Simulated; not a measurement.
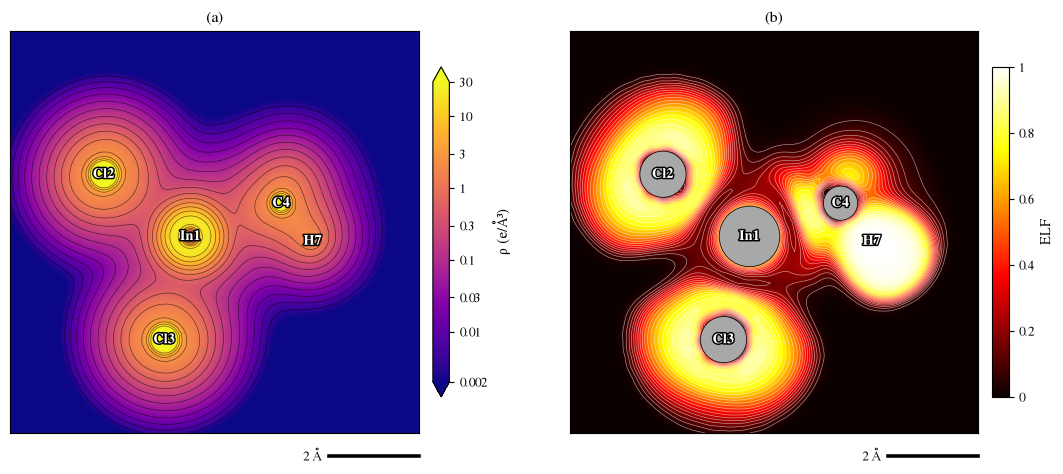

Figure. CH3Cl2In···H2. (a) electron density; (b) ELF on the plane of atoms Cl2, In1 and Cl3. Grey discs cover the atomic cores in the ELF map.

Core potentials replace the inner electrons of In.

Level of theory: RKS BHLYP-D4/def2-SVP.

```xyz
9

In   -0.0108    0.2879    0.0865
Cl    0.1124    0.7308    2.3911
Cl    2.1063    0.3708   -0.9220
C    -1.8369   -0.0340   -0.9799
H    -2.3412   -0.9073   -0.5636
H    -2.4783    0.8407   -0.8606
H    -1.6217   -0.1950   -2.0362
H     0.2601   -2.4441    0.5803
H     0.2081   -2.1657    1.2799
```

Q: Describe what can be read from this map.

A: Atoms in the plane: In, Cl, C and H. In1···H7 (2.71 Å): the density falls to about 0.46 e/Å³ on the way; the ELF dips to about 0.20 between them. C–In (2.14 Å): ρ at the midpoint is about 0.66 e/Å³; the ELF peaks at about 0.90 in the valence shell of C, 0.7 Å from its nucleus, and drops to about 0.15 between the two atoms. In–Cl (2.35 Å): ρ at the midpoint is about 0.51 e/Å³; the ELF peaks at about 0.85 in the valence shell of Cl, 0.8 Å from its nucleus, and drops to about 0.15 between the two atoms. C–H (1.09 Å): the density is about 2 e/Å³ at the midpoint; the ELF climbs to about 1 towards the hydrogen, as it does in any bond to H; a covalent bond by its length. The ELF also peaks beside Cl3 and Cl2, away from the bonds: lone-pair regions.

Run time: the BHLYP-D4/def2-SVP relaxation behind this (9 atoms in its input) took 27 s of wall time on 2 threads of Intel Xeon Platinum 8259CL (Skylake/Cascade Lake), with a peak memory of 0.26 GiB. The command was `dft run input.yaml --threads 2 --pin off --max-ram 3072MiB --backend cpu --events-out ev --progress --plain --runs-dir out`. The host was shared, and the program was a development build.
